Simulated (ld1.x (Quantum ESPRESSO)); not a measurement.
# Pseudopotential generation for rhenium: PAW, PBEsol

Aim: build the potential from the settings below, then test how well it stands in for the atom: other configurations, scattering, ghost states and the plane-wave cutoff that it needs.

The numbers are computed with ld1.x (Quantum ESPRESSO) 7.5 (PBEsol, scalar-relativistic, spin-unpolarised reference atom).

## Step 1: The design

The settings as typed:

- element: rhenium (Re, Z = 75)
- type: PAW
- frozen core: [Kr] 4d10
- valence charge: 29
- reference configuration: 4f14 5s2 5p6 5d5 6s2 6p0
- partial waves: 5s (bound): rcut 1.35, rcutus 1.55 bohr; 6s (bound): rcut 1.35, rcutus 1.55 bohr; 5p (bound): rcut 1.80, rcutus 1.95 bohr; 6p (bound, empty): rcut 1.80, rcutus 1.95 bohr; 5d (bound): rcut 1.60, rcutus 2.00 bohr; 5d channel at 1.55 Ry: rcut 1.60, rcutus 2.00 bohr; 4f (bound): rcut 0.80, rcutus 1.10 bohr; 4f channel at 1.9 Ry: rcut 0.80, rcutus 1.10 bohr
- local potential: all-electron potential smoothed inside 1.55 bohr (lloc = -1)
- core correction: Bessel-smoothed model core inside 0.95 bohr
- augmentation charge: BESSEL, radius 0.75 bohr

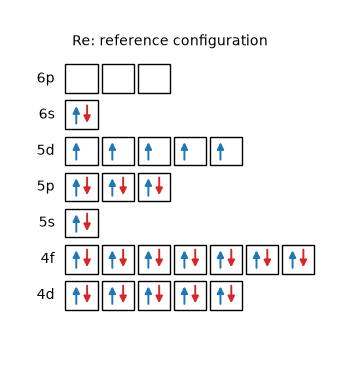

The outer shells as boxes. The arrows follow Hund's rule for the drawing; the calculation itself is spin-unpolarised.

The nodes and maxima of the atom's own shells, from an earlier all-electron run, set the scale for the radii.

All-electron outer shells of the reference configuration (PBEsol, scalar-relativistic, ld1.x):

| shell | level (eV) | outermost node (bohr) | outermost maximum (bohr) |
| --- | --- | --- | --- |
| 4p | -446.88 | 0.23 | 0.43 |
| 4d | -255.17 | 0.21 | 0.44 |
| 5s | -85.29 | 0.52 | 0.93 |
| 5p | -47.03 | 0.56 | 1.06 |
| 4f | -42.34 | – | 0.41 |
| 6s | -5.98 | 1.24 | 2.57 |
| 5d | -5.40 | 0.62 | 1.43 |
| 6p | -1.29 | 1.48 | 3.61 |

## Step 2: The generation run

The input, Re.in:

```
 &input
   title='Re', zed=75., rel=1, dft='PBESOL', iswitch=3,
   config='[Xe] 4f14 5d5 6s2 6p0',
   nld=4, rlderiv=2.20, eminld=-8.0, emaxld=5.0, deld=0.04
 /
 &inputp
   pseudotype=3, lpaw=.true., tm=.true., lloc=-1, rcloc=1.55,
   nlcc=.true., new_core_ps=.true., rcore=0.95,
   which_augfun='BESSEL', rmatch_augfun=0.75,
   file_pseudopw='Re.UPF', file_wfcaegen='ae.wfc', file_wfcncgen='nc.wfc', file_beta='beta', file_chi='chi', file_wfcusgen='us.wfc'
 /
8
5S  1  0   2.00   0.00  1.35  1.55  0.0
6S  2  0   2.00   0.00  1.35  1.55  0.0
5P  2  1   6.00   0.00  1.80  1.95  0.0
6P  3  1   0.00   0.00  1.80  1.95  0.0
5D  3  2   5.00   0.00  1.60  2.00  0.0
5D  3  2   0.00   1.55  1.60  2.00  0.0
4F  4  3  14.00   0.00  0.80  1.10  0.0
4F  4  3   0.00   1.90  0.80  1.10  0.0
 &test
   configts(1)='4f14 5s2 5p6 5d5 6s2 6p0'
 /
```

On the command line:

```
$ ld1.x < Re.in > Re.out
```

What the program wrote to Re.out (without the banner and most projector matrices):

```text
     Program LD1 v.7.5
     --------------------------- All-electron run ----------------------------

     Re
     scalar relativistic calculation

     atomic number is 75.00
     dft =PBESOL   lsd =0 sic =0 latt =0  beta=0.20 tr2=1.0E-14
     Exchange-correlation= PBESOL
                           (   1   4  10   8   0   0   0)
     mesh =1275 r(mesh) = 100.23444 a.u. xmin = -7.00 dx = 0.01250
     1 Ry =  13.60569312 eV, c = 137.03599908

     n l     nl                  e(Ry)          e(Ha)          e(eV)
     1 0     1S 1( 2.00)     -5265.5459     -2632.7729    -71641.4012
     2 0     2S 1( 2.00)      -912.9627      -456.4814    -12421.4910
     2 1     2P 1( 6.00)      -796.7506      -398.3753    -10840.3439
     3 0     3S 1( 2.00)      -211.3515      -105.6757     -2875.5831
     3 1     3P 1( 6.00)      -177.0919       -88.5460     -2409.4580
     4 0     4S 1( 2.00)       -44.0818       -22.0409      -599.7640
     4 1     4P 1( 6.00)       -32.8450       -16.4225      -446.8787
     3 2     3D 1(10.00)      -138.2590       -69.1295     -1881.1096
     5 0     5S 1( 2.00)        -6.2688        -3.1344       -85.2917
     5 1     5P 1( 6.00)        -3.4567        -1.7284       -47.0313
     4 2     4D 1(10.00)       -18.7546        -9.3773      -255.1689
     4 3     4F 1(14.00)        -3.1123        -1.5562       -42.3453
     5 2     5D 1( 5.00)        -0.3968        -0.1984        -5.3984
     6 0     6S 1( 2.00)        -0.4395        -0.2198        -5.9804
     6 1     6P 1( 0.00)        -0.0945        -0.0473        -1.2860

     final scf error:  6.9E-15 reached in  26 iterations

     Etot =  -33374.768986 Ry,  -16687.384493 Ha, -454086.864870 eV

     Ekin =   36886.628512 Ry,   18443.314256 Ha,  501868.147879 eV
     Encl =  -82633.710760 Ry,  -41316.855380 Ha,-1124288.910215 eV
     Eh   =   13023.373564 Ry,    6511.686782 Ha,  177192.024134 eV
     Exc  =    -651.060302 Ry,    -325.530151 Ha,   -8858.126668 eV

     normalization and overlap integrals

     s(1S/1S) =  1.000000  <r> =   0.0180  <r2> =    0.0004  r(max) =   0.0112
     s(2S/2S) =  1.000000  <r> =   0.0762  <r2> =    0.0069  r(max) =   0.0644
     s(2P/2P) =  1.000000  <r> =   0.0684  <r2> =    0.0057  r(max) =   0.0527
     s(3S/3S) =  1.000000  <r> =   0.1975  <r2> =    0.0446  r(max) =   0.1818
     s(3P/3P) =  1.000000  <r> =   0.1979  <r2> =    0.0454  r(max) =   0.1795
     s(4S/4S) =  1.000000  <r> =   0.4406  <r2> =    0.2192  r(max) =   0.4148
     s(4P/4P) =  1.000000  <r> =   0.4687  <r2> =    0.2499  r(max) =   0.4306
     s(3D/3D) =  1.000000  <r> =   0.1793  <r2> =    0.0377  r(max) =   0.1470
     s(5S/5S) =  1.000000  <r> =   1.0353  <r2> =    1.2042  r(max) =   0.9347
     s(5P/5P) =  1.000000  <r> =   1.2079  <r2> =    1.6547  r(max) =   1.0592
     s(4D/4D) =  1.000000  <r> =   0.5001  <r2> =    0.2897  r(max) =   0.4415
     s(4F/4F) =  1.000000  <r> =   0.5806  <r2> =    0.4194  r(max) =   0.4148
     s(5D/5D) =  1.000000  <r> =   1.9310  <r2> =    4.5384  r(max) =   1.4298
     s(6S/6S) =  1.000000  <r> =   3.0571  <r2> =   10.6852  r(max) =   2.5728
     s(6P/6P) =  1.000000  <r> =   4.7027  <r2> =   26.2056  r(max) =   3.6057

     ------------------------ End of All-electron run ------------------------

     --------------------- Generating PAW atomic setup --------------------

      Generating local potential from pseudized AE potential:
      Matching radius rcloc =   1.5500

      Local pseudo, rcloc= 1.541 Estimated cut-off energy=    10.61 Ry

      Computing core charge for nlcc:

       r > 0.96 : true rho core
      Core charge pseudized with two Bessel functions
      Integrated core pseudo-charge :  10.02
      Wfc-us  5S rcutus= 1.541  Estimated cut-off energy=    22.86 Ry
      Wfc-us  6S rcutus= 1.541  Estimated cut-off energy=    44.93 Ry
      Wfc-us  5P rcutus= 1.930  Estimated cut-off energy=    23.06 Ry
      Wfc-us  6P rcutus= 1.930  Estimated cut-off energy=    42.61 Ry
      Wfc-us  5D rcutus= 1.979  Estimated cut-off energy=    29.29 Ry
      Wfc-us  5D rcutus= 1.979  Estimated cut-off energy=    43.02 Ry
      Wfc-us  4F rcutus= 1.114  Estimated cut-off energy=   130.82 Ry
      Wfc-us  4F rcutus= 1.114  Estimated cut-off energy=   109.94 Ry

     Required augmentation: BESSEL   radius:    0.750000
     Suggested rho cutoff for augmentation: 270.65 Ry

     Estimated PAW energy =-1384.103420 Ryd

     The PAW screened D coefficients
    14.30995     5.32535     0.00000     0.00000     0.00000     0.00000
     0.00000     0.00000
     5.32535     1.94997     0.00000     0.00000     0.00000     0.00000
     0.00000     0.00000
     0.00000     0.00000     0.87508     1.30706     0.00000     0.00000
     0.00000     0.00000
     0.00000     0.00000     1.30706     0.54669     0.00000     0.00000
     0.00000     0.00000
     0.00000     0.00000     0.00000     0.00000     0.19444     0.25646
     0.00000     0.00000
     0.00000     0.00000     0.00000     0.00000     0.25646     0.25639
     0.00000     0.00000
     0.00000     0.00000     0.00000     0.00000     0.00000     0.00000
    -6.73840    -0.86089
     0.00000     0.00000     0.00000     0.00000     0.00000     0.00000
    -0.86089     0.52585

     The PAW descreened D coefficients (US)
   -11.13095    -4.04581     0.00000     0.00000     0.00000     0.00000
     0.00000     0.00000
    -4.04581    -1.63629     0.00000     0.00000     0.00000     0.00000
     0.00000     0.00000
     0.00000     0.00000     5.08842    -4.31591     0.00000     0.00000
     0.00000     0.00000
     0.00000     0.00000    -4.31591    -3.27578     0.00000     0.00000
     0.00000     0.00000
     0.00000     0.00000     0.00000     0.00000     1.86809     1.08550
     0.00000     0.00000
     0.00000     0.00000     0.00000     0.00000     1.08550     0.42812
     0.00000     0.00000
     0.00000     0.00000     0.00000     0.00000     0.00000     0.00000
    12.64616     9.51619
     0.00000     0.00000     0.00000     0.00000     0.00000     0.00000
     9.51619     5.45487

     ------------------- End of pseudopotential generation -------------------

     [... the all-electron block is printed once more ...]


     Computing logarithmic derivative in   2.20071
     Computing logarithmic derivative in   2.20071
     Computing the partial wave expansion
     R is outside the sphere for l=    0 j= 0.00
     R is outside the sphere for l=    0 j= 0.00
     R is outside the sphere for l=    1 j= 0.00
     R is outside the sphere for l=    1 j= 0.00
     R is outside the sphere for l=    2 j= 0.00
     R is outside the sphere for l=    2 j= 0.00
     R is outside the sphere for l=    3 j= 0.00
     R is outside the sphere for l=    3 j= 0.00

     ---------------------- Testing the pseudopotential ----------------------

     Re
     scalar relativistic calculation

     atomic number is 75.00   valence charge is 29.00
     dft = SLA  PW   PSX  PSC   lsd =0 sic =0 latt =0  beta=0.20 tr2=1.0E-14
     mesh =1275 r(mesh) = 100.23444 xmin = -7.00 dx = 0.01250

     n l     nl             e AE (Ry)        e PS (Ry)    De AE-PS (Ry)
     4 3     4F   1(14.00)       -3.11232       -3.11128       -0.00104
     1 0     5S   1( 2.00)       -6.26883       -6.26896        0.00014
     2 1     5P   1( 6.00)       -3.45674       -3.45651       -0.00023
     3 2     5D   1( 5.00)       -0.39678       -0.39670       -0.00007
     2 0     6S   1( 2.00)       -0.43955       -0.43959        0.00004
     3 1     6P   1( 0.00)       -0.09452       -0.09459        0.00007

     eps = 7.1E-15  iter = 29

     Etot =  -33374.768986 Ry,  -16687.384493 Ha, -454086.864870 eV
     Etotps = -1384.103414 Ry,    -692.051707 Ha,  -18831.686295 eV

     Ekin =    1389.918615 Ry,     694.959308 Ha,   18910.806146 eV
     Encl =   -2882.879522 Ry,   -1441.439761 Ha,  -39223.574089 eV
     Ehrt =     759.919910 Ry,     379.959955 Ha,   10339.237096 eV
     Ecxc =    -651.062417 Ry,    -325.531208 Ha,   -8858.155448 eV
     (Ecc =     -27.704084 Ry,     -13.852042 Ha,    -376.933266 eV)

     ---------------------- End of pseudopotential test ----------------------
```

Wall time 5.7 s (1 thread of Intel Xeon 6975P-C, shared host). (Generation and the later configuration tests together.)

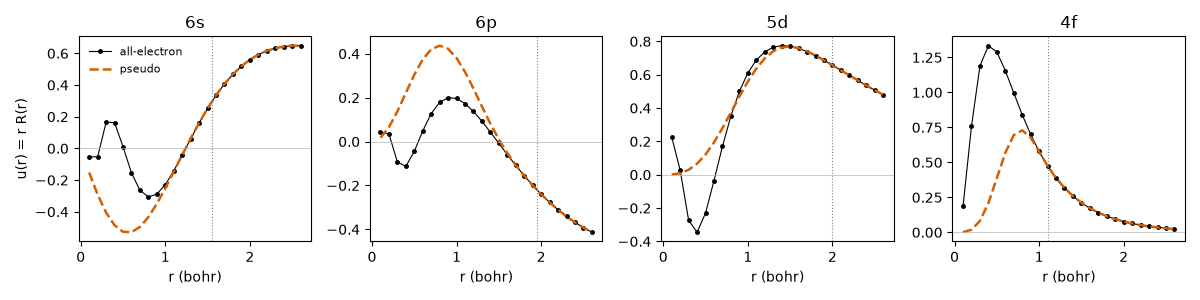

Bound waves of the atom and their pseudo partners (6s, 6p, 5d, 4f), with the matching radii dotted. The curves join 26 sampled radii, too few to resolve the innermost nodes.

## Step 3: Transferability test

The input, Re.test.in:

```
 &input
   title='Re', zed=75., rel=1, dft='PBESOL', iswitch=2,
   config='[Xe] 4f14 5d5 6s2 6p0'
 /
 &test
   file_pseudo='Re.UPF', nconf=8,
   configts(1)='4f14 5s2 5p6 5d5 6s2 6p0',
   configts(2)='4f14 5s2 5p6 5d5 6s1 6p0',
   configts(3)='4f14 5s2 5p6 5d5 6s0 6p0',
   configts(4)='4f14 5s2 5p6 5d4 6s0 6p0',
   configts(5)='4f14 5s2 5p6 5d5.5 6s1.5 6p0',
   configts(6)='4f14 5s2 5p6 5d4 6s2 6p0',
   configts(7)='4f14 5s2 5p6 5d3 6s0 6p0',
   configts(8)='4f13 5s2 5p6 5d5 6s2 6p0'
 /
```

On the command line:

```
$ ld1.x < Re.test.in > Re.test.out
```

Re.test.out, the pseudopotential blocks, each with the warnings that came before it:

```text
     ---------------------- Testing the pseudopotential ----------------------

     Re
     scalar relativistic calculation

     atomic number is 75.00   valence charge is 29.00
     dft =SLA  PW   PSX  PSC   lsd =0 sic =0 latt =0  beta=0.20 tr2=1.0E-14
     mesh =1275 r(mesh) = 100.23444 xmin = -7.00 dx = 0.01250

     n l     nl             e AE (Ry)        e PS (Ry)    De AE-PS (Ry)
     4 3     4F   1(14.00)       -3.11232       -3.11128       -0.00104
     1 0     5S   1( 2.00)       -6.26883       -6.26896        0.00014
     2 1     5P   1( 6.00)       -3.45674       -3.45651       -0.00023
     3 2     5D   1( 5.00)       -0.39678       -0.39670       -0.00007
     2 0     6S   1( 2.00)       -0.43955       -0.43959        0.00004
     3 1     6P   1( 0.00)       -0.09452       -0.09459        0.00007

     eps = 9.3E-15  iter = 30

     Etot =  -33374.768986 Ry,  -16687.384493 Ha, -454086.864870 eV
     Etotps = -1384.103415 Ry,    -692.051707 Ha,  -18831.686309 eV

     Ekin =    1389.918637 Ry,     694.959319 Ha,   18910.806442 eV
     Encl =   -2882.879549 Ry,   -1441.439775 Ha,  -39223.574459 eV
     Ehrt =     759.919916 Ry,     379.959958 Ha,   10339.237170 eV
     Ecxc =    -651.062418 Ry,    -325.531209 Ha,   -8858.155462 eV
     (Ecc =     -27.704084 Ry,     -13.852042 Ha,    -376.933266 eV)

     ---------------------- End of pseudopotential test ----------------------

     ---------------------- Testing the pseudopotential ----------------------

     Re
     [...]
     n l     nl             e AE (Ry)        e PS (Ry)    De AE-PS (Ry)
     4 3     4F   1(14.00)       -3.68404       -3.64867       -0.03537  !
     1 0     5S   1( 2.00)       -6.84135       -6.84517        0.00382
     2 1     5P   1( 6.00)       -4.03112       -4.02243       -0.00869  !
     3 2     5D   1( 5.00)       -0.95461       -0.95156       -0.00305
     2 0     6S   1( 1.00)       -0.93554       -0.93752        0.00198
     3 1     6P   1( 0.00)       -0.50957       -0.51411        0.00454

     eps = 8.0E-15  iter = 26

     Etot =  -33374.086003 Ry,  -16687.043002 Ha, -454077.572420 eV
     Etotps = -1383.419312 Ry,    -691.709656 Ha,  -18822.378626 eV
     dEtot_ae =       0.682982 Ry
     dEtot_ps =       0.684102 Ry,   Delta E=      -0.001120 Ry

     [...]
     ---------------------- End of pseudopotential test ----------------------

     Warning: n=4, l=3 expected 0 nodes, found 1
     ---------------------- Testing the pseudopotential ----------------------

     Re
     [...]
     n l     nl             e AE (Ry)        e PS (Ry)    De AE-PS (Ry)
     4 3     4F   1(14.00)       -4.33376       -4.24275       -0.09101  !
     1 0     5S   1( 2.00)       -7.49055       -7.50450        0.01396  !
     2 1     5P   1( 6.00)       -4.68051       -4.66116       -0.01935  !
     3 2     5D   1( 5.00)       -1.57624       -1.56938       -0.00686  !
     2 0     6S   1( 0.00)       -1.47335       -1.48363        0.01028  !
     3 1     6P   1( 0.00)       -0.97572       -0.99427        0.01854  !

     eps = 5.5E-15  iter = 25

     Etot =  -33372.884760 Ry,  -16686.442380 Ha, -454061.228672 eV
     Etotps = -1382.212660 Ry,    -691.106330 Ha,  -18805.961282 eV
     dEtot_ae =       1.884226 Ry
     dEtot_ps =       1.890755 Ry,   Delta E=      -0.006529 Ry

     [...]
     ---------------------- End of pseudopotential test ----------------------

     ---------------------- Testing the pseudopotential ----------------------

     Re
     [...]
     n l     nl             e AE (Ry)        e PS (Ry)    De AE-PS (Ry)
     4 3     4F   1(14.00)       -5.31476       -5.29046       -0.02429  !
     1 0     5S   1( 2.00)       -8.45792       -8.45968        0.00176
     2 1     5P   1( 6.00)       -5.62786       -5.62220       -0.00566  !
     3 2     5D   1( 4.00)       -2.43189       -2.42935       -0.00254
     2 0     6S   1( 0.00)       -2.15626       -2.16043        0.00417
     3 1     6P   1( 0.00)       -1.56594       -1.57154        0.00560  !

     eps = 6.7E-15  iter = 19

     Etot =  -33370.888725 Ry,  -16685.444363 Ha, -454034.071239 eV
     Etotps = -1380.222000 Ry,    -690.111000 Ha,  -18778.876967 eV
     dEtot_ae =       3.880260 Ry
     dEtot_ps =       3.881415 Ry,   Delta E=      -0.001155 Ry

     [...]
     ---------------------- End of pseudopotential test ----------------------

     ---------------------- Testing the pseudopotential ----------------------

     Re
     [...]
     n l     nl             e AE (Ry)        e PS (Ry)    De AE-PS (Ry)
     4 3     4F   1(14.00)       -3.02741       -2.98769       -0.03972  !
     1 0     5S   1( 2.00)       -6.18623       -6.19228        0.00605  !
     2 1     5P   1( 6.00)       -3.37973       -3.37085       -0.00889  !
     3 2     5D   1( 5.50)       -0.34423       -0.34175       -0.00248
     2 0     6S   1( 1.50)       -0.41484       -0.41688        0.00204
     3 1     6P   1( 0.00)       -0.08428       -0.08712        0.00284

     eps = 3.2E-15  iter = 24

     Etot =  -33374.740675 Ry,  -16687.370337 Ha, -454086.479679 eV
     Etotps = -1384.073683 Ry,    -692.036841 Ha,  -18831.281786 eV
     dEtot_ae =       0.028311 Ry
     dEtot_ps =       0.029732 Ry,   Delta E=      -0.001421 Ry

     [...]
     ---------------------- End of pseudopotential test ----------------------

     ---------------------- Testing the pseudopotential ----------------------

     Re
     [...]
     n l     nl             e AE (Ry)        e PS (Ry)    De AE-PS (Ry)
     4 3     4F   1(14.00)       -3.90166       -4.00063        0.09896  !
     1 0     5S   1( 2.00)       -7.05108       -7.04376       -0.00732  !
     2 1     5P   1( 6.00)       -4.22617       -4.25365        0.02748  !
     3 2     5D   1( 4.00)       -1.09542       -1.10642        0.01100  !
     2 0     6S   1( 2.00)       -1.00932       -1.00647       -0.00285
     3 1     6P   1( 0.00)       -0.55515       -0.54352       -0.01162  !

     eps = 6.8E-15  iter = 49

     Etot =  -33374.033878 Ry,  -16687.016939 Ha, -454076.863221 eV
     Etotps = -1383.364353 Ry,    -691.682177 Ha,  -18821.630868 eV
     dEtot_ae =       0.735108 Ry
     dEtot_ps =       0.739061 Ry,   Delta E=      -0.003954 Ry

     [...]
     ---------------------- End of pseudopotential test ----------------------
```

2 tests gave no usable energy difference (4f14 5s2 5p6 5d3 6s0 6p0; 4f13 5s2 5p6 5d5 6s2 6p0); the test run stopped with "negative rho".

The tests as a table, with energies relative to 4f14 5s2 5p6 5d5 6s2 6p0. A star marks tests that logged a warning. The frozen-core shift comes from a second all-electron run, not shown, with the core orbitals held at their reference shape; it is that run's ΔE less the relaxed one.

| valence configuration | charge | ΔE all-electron (eV) | error AE − PS (meV) | frozen-core shift (meV) |
| --- | --- | --- | --- | --- |
| 4f14 5s2 5p6 5d5 6s1 6p0 | +1 | 9.292 | -15 | +3.2 |
| 4f14 5s2 5p6 5d5 6s0 6p0 * | +2 | 25.636 | -89 | +8.0 |
| 4f14 5s2 5p6 5d4 6s0 6p0 | +3 | 52.794 | -16 | +9.9 |
| 4f14 5s2 5p6 5d5.5 6s1.5 6p0 | 0 | 0.385 | -19 | +2.5 |
| 4f14 5s2 5p6 5d4 6s2 6p0 | +1 | 10.002 | -54 | -2.0 |

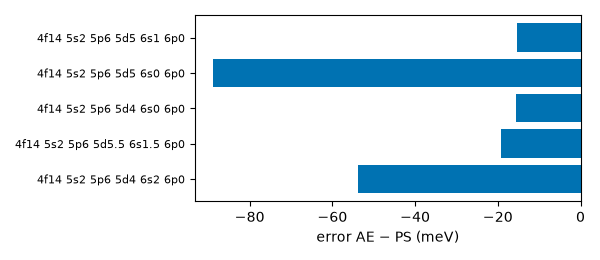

Error of the potential in each test configuration.

## Step 4: Scattering by logarithmic derivatives

Taken from the files of the generation run. The phase is arctan(r·u′/u) with u = r·R, unwrapped, with energies in Ry. A pole is an energy at which the radial function vanishes at the test radius. The pseudo phase is shifted by a multiple of π to meet the all-electron one at the reference energy. Levels narrower than the energy grid can be missing from the poles. Left out: p, where the overlap operator is not positive , so their phases aren't trusted. The last column is the largest difference on the grid between −1 and +1 Ry.

| channel | radius (bohr) | reference (Ry) | poles AE | poles PS | window around the reference with phases within 0.05 rad (Ry) | largest difference near zero (rad) |
| --- | --- | --- | --- | --- | --- | --- |
| s | 2.20 | -0.44 | -6.17, 4.68 | -6.17, 3.04 | below 2.0 | 0.029 |
| d | 2.20 | -0.40 | 0.81 | 0.81 | the whole range | 0.000 |
| f | 2.20 | -3.11 | -3.08 | -3.08 | not even at the reference energy | 0.000 |

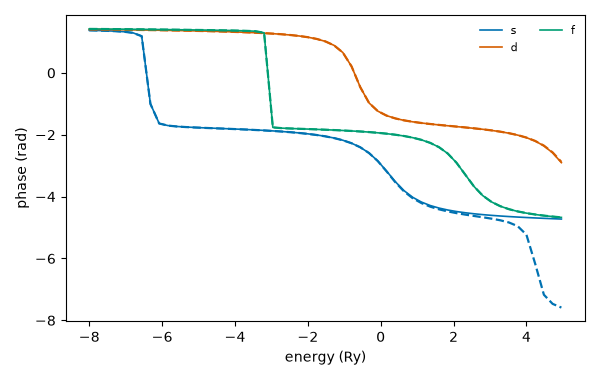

All-electron (solid) and pseudo (dashed) phases against energy.

## Step 5: Plane-wave convergence, by spherical Bessel functions

This step uses the generator's waves and projectors in a separate script. Basis: spherical Bessel functions vanishing at 20 bohr, q² up to the cutoff; potential fixed at the reference.

No cutoffs are read. The overlap operator is not positive in p (lowest eigenvalue -0.091), so the test is not defined there. The ghost test is not conclusive.

## Step 6: Summary of results

```
                                                quantity                                                                                  value
                                                 cutoffs                                                                         not determined
                                            bound ghosts                                                                         not determined
                       largest miss of a reference level                                                                            14 meV (4f)
                            largest test error (AE − PS)  -89 meV, for 4f14 5s2 5p6 5d5 6s0 6p0 (this test logged a warning) (2 tests unsolved)
largest phase difference near zero energy, channels read                                                                              0.029 rad
         lowest eigenvalue of the overlap (Bessel basis)                                                                             -0.091 (p)
```

What this shows: The overlap operator is not positive definite in p, so a plane-wave run would break down once the basis is large enough. The worst unpolarised test, 4f14 5s2 5p6 5d5 6s0 6p0, is off by 89 meV on 25.6 eV; by total energies transferability rates as fair where solved. Freezing the core alone would shift it much less, so the error comes from the pseudisation. The test run broke off, so later configurations gave nothing; the verdict rests on few tests. No cutoffs are read. Ghosts could not be judged. Near zero energy the phases of the channels with partial waves that could be evaluated agree within 0.029 rad.
